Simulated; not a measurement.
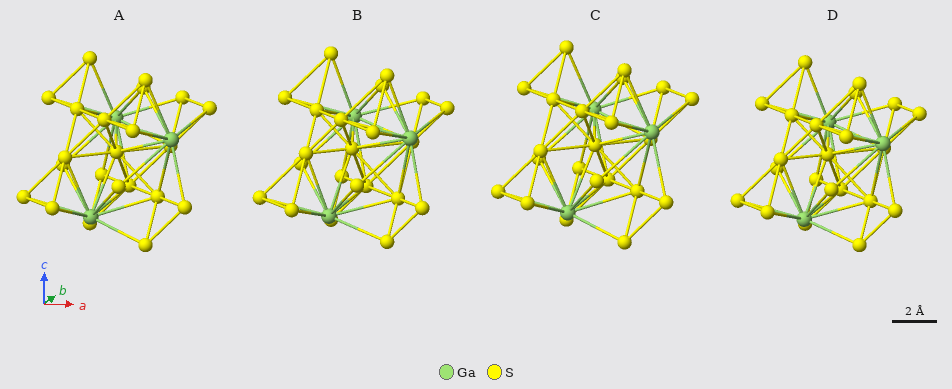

4 geometries from one relaxation of crystalline GaS5 (a generated structure, set up in F-43m) (coarse preliminary run), in shuffled order. Style: ball-and-stick. Shown: the atoms within 5.0 Å of the atom that moves most (axes of the conventional cell (4 times the calculation's cell)), slightly off an axis. Lengths and directions refer to the drawn axes.

All numbers below come from DFT PBE, scalar-relativistic, plane waves, PAW. Set-up: plane-wave cutoff 420 eV; k-point mesh 4 × 4 × 4; occupations gaussian; smearing width 0.1 eV; no spin polarisation; cell and atoms relaxed; force threshold 0.04 eV/Å; at most 70 steps.

Question: Put them in the order of the run, from the start to the converged end.

Answer: C, A, D, B. They are steps 0, 1, 2, 6, at +0.851 eV per cell of the calculation, +0.438 eV per cell of the calculation, +0.183 eV per cell of the calculation relative to the last. The largest moves relative to the cell, 0.21 Å, are those of S atoms. Ga stays in place. The volume changes by −9.6 %, with a = b = c 7.999 → 7.734 Å (−3.3 %). Some distances before and after: S–S 2.803 → 2.369 Å, S–S 2.853 → 3.099 Å, Ga–S 3.464 → 3.349 Å, Ga–S 3.319 → 3.253 Å. The space group stays F-43m (No. 216). After 4 accepted moves (6 points after the start) the energy has fallen by 0.851 eV per cell of the calculation. The largest force component goes from 0.19 to 0.033 eV/Å. Pressure: −5.88 GPa at the start and −0.01 GPa at the end. The line search rejected the trial step at point 3 of the run, counted from 0. The SCF was repeated once at an unchanged geometry on a basis and grid sized afresh for the cell, which shifted the energy by 0.8 meV per cell of the calculation at most. The run took 37 s on 1 thread of Intel(R) Xeon(R) Processor @ 2.50GHz (Skylake/Cascade Lake), on a shared host, peak memory 0.38 GiB.

Limits of the set-up: without a dispersion correction the spacing of layers or molecules that only dispersion holds together is unreliable.
